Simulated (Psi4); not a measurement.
# Run report: BF3, geometry relaxation

BF3, SMILES FB(F)F, computed with TPSS/6-31G, RKS (Psi4 1.11).

The geometry comes from this level: PBE0-D4/def2-TZVP (4 decimals).

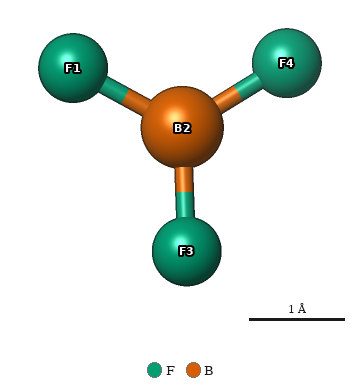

The structure as given in the input (ball-and-stick view, seen at a tilt; atoms are numbered from 1 in the order of the input).

### Input (run_ase.py)
```python
import numpy as np
from ase.calculators.psi4 import Psi4
from ase.io import read
from ase.optimize import FIRE

a = read('bf3.sdf')
calc = Psi4(atoms=a, method='tpss', basis='6-31G', memory='1600MB', num_threads=1, charge=0, multiplicity=1, label='psi4-calc')
a.calc = calc

opt = FIRE(a)
done = opt.run(fmax=0.05, steps=60)
print('converged:', done)
for s, p in zip(a.symbols, a.positions):
    print(f'{s:2s} {p[0]:12.6f} {p[1]:12.6f} {p[2]:12.6f}')
```

### File bf3.sdf
```

     RDKit          3D

  4  3  0  0  0  0  0  0  0  0999 V2000
    0.5439    0.2107    1.1743 F   0  0  0  0  0  0  0  0  0  0  0  0
    0.0000    0.0000    0.0000 B   0  0  0  0  0  0  0  0  0  0  0  0
   -0.2652   -1.2235   -0.3896 F   0  0  0  0  0  0  0  0  0  0  0  0
   -0.2787    1.0128   -0.7847 F   0  0  0  0  0  0  0  0  0  0  0  0
  2  1  1  0
  3  2  1  0
  4  2  1  0
M  END
$$$$
```

Run as:
```bash
python run_ase.py
```

### Log
```
gradient() will perform analytic gradient computation.

   => Loading Basis Set <=

    Name: 6-31G
    Role: ORBITAL
    Keyword: BASIS

         ---------------------------------------------------------
                                   SCF
                              RKS Reference
                        1 Threads,   1525 MiB Core
         ---------------------------------------------------------

  ==> Geometry <==

    Molecular point group: c1
    Full point group: C1

    Geometry (in Angstrom), charge = 0, multiplicity = 1:

       Center              X                  Y                   Z               Mass
    ------------   -----------------  -----------------  -----------------  -----------------
         F            0.563520663552     0.218343467562     1.216654764203    18.998403162730
         B            0.000042561054    -0.000012224685     0.000096578483    11.009305360000
         F           -0.274817372025    -1.267812555250    -0.403738024106    18.998403162730
         F           -0.288727955056     1.049476171719    -0.812972705960    18.998403162730

  Running in c1 symmetry.

  Rotational constants: A =      0.32054  B =      0.32047  C =      0.16025 [cm^-1]
  Rotational constants: A =   9609.43530  B =   9607.40922  C =   4804.21108 [MHz]
  Nuclear repulsion =  107.231612361125045

  Charge       = 0
  Multiplicity = 1
  Electrons    = 32
  Nalpha       = 16
  Nbeta        = 16

  ==> Algorithm <==

  SCF Algorithm Type is DF.
  DIIS enabled.
  MOM disabled.
  Fractional occupation disabled.
  Guess Type is SAD.
  Energy threshold   = 1.00e-08
  Density threshold  = 1.00e-08
  Integral threshold = 1.00e-12

  ==> Primary Basis <==

  Basis Set: 6-31G
    Blend: 6-31G
    Number of shells: 20
    Number of basis functions: 36
    Number of Cartesian functions: 36
    Spherical Harmonics?: false
    Max angular momentum: 1

  ==> DFT Potential <==

   => LibXC <=

    Version 7.1.2

   => Composite Functional: TPSS <=

    TPSS Meta-GGA XC Functional

    Deriv               =              1
    GGA                 =           TRUE
    Meta                =           TRUE

    Exchange Hybrid     =          FALSE
    MP2 Hybrid          =          FALSE

   => Exchange Functionals <=

    1.0000   XC_MGGA_X_TPSS

   => Correlation Functionals <=

    1.0000   XC_MGGA_C_TPSS

   => LibXC Density Thresholds  <==

    XC_MGGA_C_TPSS:  1.00E-15
    XC_MGGA_X_TPSS:  1.00E-15

   => Molecular Quadrature <=

    Radial Scheme          =       TREUTLER
    Pruning Scheme         =           NONE
    Nuclear Scheme         =       TREUTLER

    Blocking Scheme        =         OCTREE
    BS radius alpha        =              1
    Pruning alpha          =              1
    Radial Points          =             75
    Spherical Points       =            302
    Total Points           =          86781
    Total Blocks           =            712
    Max Points             =            255
    Max Functions          =             35
    Weights Tolerance      =       1.00E-15

   => Loading Basis Set <=

    Name: (6-31G AUX)
    Role: JKFIT
    Keyword: DF_BASIS_SCF

  ==> Integral Setup <==

  DFHelper Memory: AOs need 0.004 GiB; user supplied 0.920 GiB.
  SCF_SUBTYPE=INCORE selected. In-core MEM_DF algorithm will be used.
  Using in-core AOs.

  ==> MemDFJK: Density-Fitted J/K Matrices <==

    J tasked:                   Yes
    K tasked:                    No
    wK tasked:                   No
    Memory [MiB]:               942
    Algorithm:                 Core
    Schwarz Cutoff:           1E-12
    Mask sparsity (%):       0.4630
    Fitting Condition:        1E-10

   => Auxiliary Basis Set <=

  Basis Set: (6-31G AUX)
    Blend: CC-PVDZ-JKFIT
    Number of shells: 96
    Number of basis functions: 324
    Number of Cartesian functions: 324
    Spherical Harmonics?: false
    Max angular momentum: 3

  Cached 100.0% of DFT collocation blocks in 0.197 [GiB].

  Minimum eigenvalue in the overlap matrix is 5.9303872664E-02.
  Reciprocal condition number of the overlap matrix is 1.7720342313E-02.
    Using symmetric orthogonalization.

  ==> Pre-Iterations <==

  SCF Guess: Superposition of Atomic Densities via on-the-fly atomic UHF (no occupation information).

   -------------------------
    Irrep   Nso     Nmo
   -------------------------
     A         36      36
   -------------------------
    Total      36      36
   -------------------------

  ==> Iterations <==

                           Total Energy        Delta E     RMS |[F,P]|

   @DF-RKS iter SAD:  -324.07301714862155   -3.24073e+02   0.00000e+00
   @DF-RKS iter   1:  -324.40632989475978   -3.33313e-01   1.46720e-02 DIIS/ADIIS
   @DF-RKS iter   2:  -324.21479177171170    1.91538e-01   2.57018e-02 DIIS/ADIIS
   @DF-RKS iter   3:  -324.49429026691092   -2.79498e-01   1.24828e-03 DIIS/ADIIS
   @DF-RKS iter   4:  -324.49490116053983   -6.10894e-04   1.27861e-04 DIIS/ADIIS
   @DF-RKS iter   5:  -324.49491146309117   -1.03026e-05   1.20627e-05 DIIS
   @DF-RKS iter   6:  -324.49491148676941   -2.36782e-08   9.67009e-06 DIIS
   @DF-RKS iter   7:  -324.49491152715530   -4.03859e-08   2.82946e-07 DIIS
   @DF-RKS iter   8:  -324.49491152719310   -3.78009e-11   7.56869e-09 DIIS
  Energy and wave function converged.

  ==> Post-Iterations <==

   Electrons on quadrature grid:
      Ntotal   =   32.0000045254 ; deviation = 4.525e-06

    Orbital Energies [Eh]
    ---------------------

    Doubly Occupied:

       1A    -24.469512     2A    -24.469441     3A    -24.469433
       4A     -6.796735     5A     -1.194783     6A     -1.159241
       7A     -1.159147     8A     -0.543535     9A     -0.501683
      10A     -0.501655    11A     -0.468690    12A     -0.400292
      13A     -0.400260    14A     -0.393285    15A     -0.393223
      16A     -0.366541

    Virtual:

      17A     -0.037855    18A      0.029078    19A      0.204192
      20A      0.204240    21A      0.337128    22A      0.443580
      23A      0.443732    24A      0.466763    25A      1.105542
      26A      1.105579    27A      1.122675    28A      1.122714
      29A      1.191208    30A      1.261595    31A      1.346069
      32A      1.364541    33A      1.364577    34A      1.905022
      35A      2.030044    36A      2.030116

    Final Occupation by Irrep:
              A
    DOCC [    16 ]
    NA   [    16 ]
    NB   [    16 ]

  @DF-RKS Final Energy:  -324.49491152719310

   => Energetics <=

    Nuclear Repulsion Energy =            107.2316123611250447
    One-Electron Energy =                -663.7960409672374453
    Two-Electron Energy =                 267.5960282277745819
    DFT Exchange-Correlation Energy =     -35.5265111488552421
    Empirical Dispersion Energy =           0.0000000000000000
    VV10 Nonlocal Energy =                  0.0000000000000000
    Total Energy =                       -324.4949115271930964

Computation Completed

Properties will be evaluated at   0.000000,   0.000000,   0.000000 [a0]

Properties computed using the SCF density matrix

 Multipole Moments:

 ------------------------------------------------------------------------------------
     Multipole            Electronic (a.u.)      Nuclear  (a.u.)        Total (a.u.)
 ------------------------------------------------------------------------------------

 L = 1.  Multiply by 2.5417464519 to convert [e a0] to [Debye]
 Dipole X            :          0.0002162           -0.0000173            0.0001989
 Dipole Y            :         -0.0000034            0.0000050            0.0000016
 Dipole Z            :          0.0004811           -0.0000393            0.0004418
 Magnitude           :                                                    0.0004845

 ------------------------------------------------------------------------------------

	total time  =          3 seconds =       0.05 minutes

         ------------------------------------------------------------
                                   SCF GRAD
         ------------------------------------------------------------

  ==> Geometry <==

    Molecular point group: c1
    Full point group: C1

    Geometry (in Angstrom), charge = 0, multiplicity = 1:

       Center              X                  Y                   Z               Mass
    ------------   -----------------  -----------------  -----------------  -----------------
         F            0.563520663552     0.218343467562     1.216654764203    18.998403162730
         B            0.000042561054    -0.000012224685     0.000096578483    11.009305360000
         F           -0.274817372025    -1.267812555250    -0.403738024106    18.998403162730
         F           -0.288727955056     1.049476171719    -0.812972705960    18.998403162730

  Nuclear repulsion =  107.231612361125045

  ==> Basis Set <==

  Basis Set: 6-31G
    Blend: 6-31G
    Number of shells: 20
    Number of basis functions: 36
    Number of Cartesian functions: 36
    Spherical Harmonics?: false
    Max angular momentum: 1

  ==> DFJKGrad: Density-Fitted SCF Gradients <==

    Gradient:                    1
    J tasked:                  Yes
    K tasked:                   No
    wK tasked:                  No
    Integrals threads:           1
    Memory [MiB]:             1144
    Schwarz Cutoff:          1E-12
    Fitting Condition:       1E-10

   => Auxiliary Basis Set <=

  Basis Set: (6-31G AUX)
    Blend: CC-PVDZ-JKFIT
    Number of shells: 96
    Number of basis functions: 324
    Number of Cartesian functions: 324
    Spherical Harmonics?: false
    Max angular momentum: 3

  ==> DFT Potential <==

   => LibXC <=

    Version 7.1.2

   => Composite Functional: TPSS <=

    TPSS Meta-GGA XC Functional

    Deriv               =              1
    GGA                 =           TRUE
    Meta                =           TRUE

    Exchange Hybrid     =          FALSE
    MP2 Hybrid          =          FALSE

   => Exchange Functionals <=

    1.0000   XC_MGGA_X_TPSS

   => Correlation Functionals <=

    1.0000   XC_MGGA_C_TPSS

   => LibXC Density Thresholds  <==

    XC_MGGA_C_TPSS:  1.00E-15
    XC_MGGA_X_TPSS:  1.00E-15

   => Molecular Quadrature <=

    Radial Scheme          =       TREUTLER
    Pruning Scheme         =           NONE
    Nuclear Scheme         =       TREUTLER

    Blocking Scheme        =         OCTREE
    BS radius alpha        =              1
    Pruning alpha          =              1
    Radial Points          =             75
    Spherical Points       =            302
    Total Points           =          86781
    Total Blocks           =            712
    Max Points             =            255
    Max Functions          =             35
    Weights Tolerance      =       1.00E-15

  -Total Gradient:
     Atom            X                  Y                   Z
    ------   -----------------  -----------------  -----------------
       1        0.000245242194     0.000220444410     0.000509007145
       2        0.000076687843     0.000026056504     0.000166167992
       3       -0.000153396163    -0.000765093930    -0.000215979850
       4       -0.000033836054     0.000804129810    -0.000206475649

	total time  =          0 seconds =       0.00 minutes
```

### Standard output
```
Step     Time          Energy          fmax
FIRE:    0 00:53:10    -8829.795099        2.421734
FIRE:    1 00:53:13    -8829.919663        1.092430
FIRE:    2 00:53:16    -8829.945778        0.572847
FIRE:    3 00:53:19    -8829.948127        0.513225
FIRE:    4 00:53:22    -8829.950410        0.388493
FIRE:    5 00:53:24    -8829.954852        0.234925
FIRE:    6 00:53:27    -8829.956301        0.042727
converged: True
F      0.563560     0.218342     1.216742
B      0.000082    -0.000014     0.000184
F     -0.274778    -1.267814    -0.403651
F     -0.288689     1.049474    -0.812885
```

### Trajectory as extended XYZ (Å, eV, eV/Å), 7 frames, from step=0 to step=6
```
4
Properties=species:S:1:pos:R:3:forces:R:3 step=0 energy=-8829.79517
F     0.5439    0.2107    1.1743    1.0045   0.3964   2.1676
B     0.0000    0.0000    0.0000    0.0003   0.0017   0.0004
F    -0.2652   -1.2235   -0.3896   -0.4884  -2.2576  -0.7167
F    -0.2787    1.0128   -0.7847   -0.5064   1.8674  -1.4303
4
Properties=species:S:1:pos:R:3:forces:R:3 step=1 energy=-8829.91973
F     0.5539    0.2146    1.1959    0.4531   0.1811   0.9774
B     0.0000    0.0000   -0.0001    0.0018  -0.0027   0.0045
F    -0.2701   -1.2461   -0.3968   -0.2175  -1.0005  -0.3201
F    -0.2838    1.0315   -0.7991   -0.2291   0.8334  -0.6451
4
Properties=species:S:1:pos:R:3:forces:R:3 step=2 energy=-8829.94585
F     0.5685    0.2204    1.2273   -0.2374  -0.1072  -0.5102
B    -0.0001   -0.0001   -0.0001    0.0044   0.0006   0.0097
F    -0.2772   -1.2787   -0.4073    0.1127   0.5041   0.1680
F    -0.2912    1.0584   -0.8199    0.1150  -0.4241   0.3248
4
Properties=species:S:1:pos:R:3:forces:R:3 step=3 energy=-8829.94820
F     0.5679    0.2201    1.2260   -0.2129  -0.0716  -0.4615
B     0.0000   -0.0001   -0.0001    0.0031  -0.0003   0.0068
F    -0.2769   -1.2774   -0.4069    0.0960   0.4569   0.1387
F    -0.2909    1.0574   -0.8191    0.1038  -0.3756   0.2920
4
Properties=species:S:1:pos:R:3:forces:R:3 step=4 energy=-8829.95048
F     0.5667    0.2197    1.2236   -0.1531  -0.0709  -0.3287
B     0.0000   -0.0001    0.0000   -0.0001  -0.0014  -0.0001
F    -0.2764   -1.2750   -0.4061    0.0794   0.3617   0.1174
F    -0.2903    1.0554   -0.8175    0.0805  -0.3002   0.2280
4
Properties=species:S:1:pos:R:3:forces:R:3 step=5 energy=-8829.95492
F     0.5653    0.2191    1.2204   -0.0972  -0.0528  -0.2073
B     0.0000    0.0000    0.0001   -0.0017  -0.0018  -0.0034
F    -0.2757   -1.2717   -0.4050    0.0465   0.2092   0.0692
F    -0.2896    1.0526   -0.8154    0.0433  -0.1736   0.1245
4
Properties=species:S:1:pos:R:3:forces:R:3 step=6 energy=-8829.95637
F     0.5635    0.2183    1.2167   -0.0126  -0.0113  -0.0262
B     0.0000    0.0000    0.0001   -0.0039  -0.0013  -0.0085
F    -0.2748   -1.2678   -0.4037    0.0079   0.0393   0.0111
F    -0.2887    1.0495   -0.8130    0.0017  -0.0413   0.0106
```

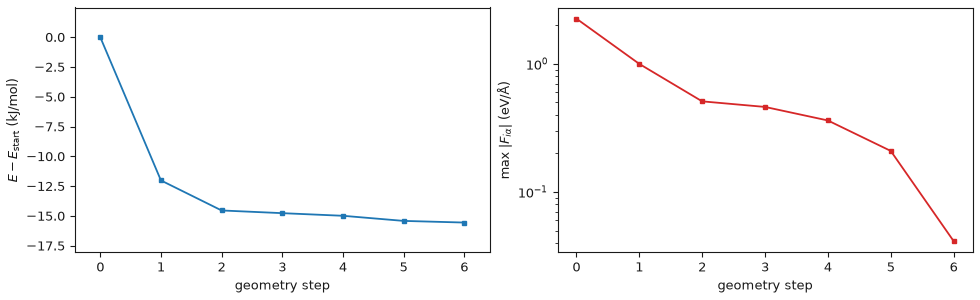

Progress of the relaxation, step by step (steps are counted from 0).

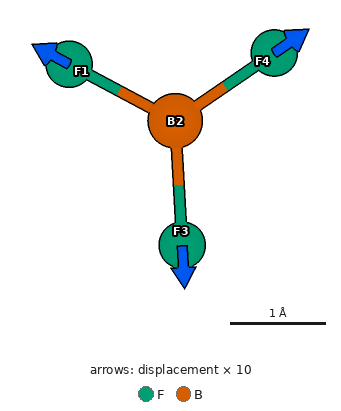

The starting structure with the displacements as blue arrows, magnified 10 times (ball-and-stick view, seen at a tilt). The two geometries are laid on each other by the best rigid fit. The largest moves after the best rigid fit, 0.048 Å, are those of F1, F3 and F4. B stays in place. Among the contacts that change: B2–F3 1.311 → 1.359 Å. Over 6 geometry steps the energy falls by 15.6 kJ/mol. The largest force component goes from 2.3 to 0.041 eV/Å. (Atoms are counted from 1 in the order of the input.)

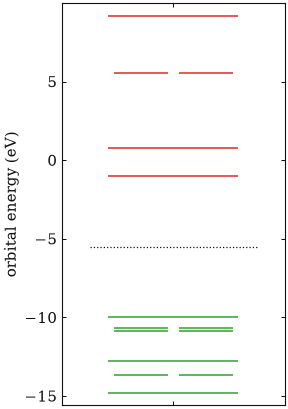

Orbital energies near the frontier; the dotted line parts filled from empty levels, and levels within 0.02 eV of each other stand side by side. Highest filled −9.97 eV, lowest empty −1.03 eV, 8.94 eV apart.

### Summary

```csv
quantity,value
outcome,converged
total energy,−324.494912 hartree
basis functions,36
HOMO,−9.97 eV
LUMO,−1.03 eV
dipole moment,0.00 D
hardware,"1 thread of Intel Xeon (Granite Rapids), 32 GiB of memory available, shared host"
wall time,22 s
peak memory,0.48 GiB
```
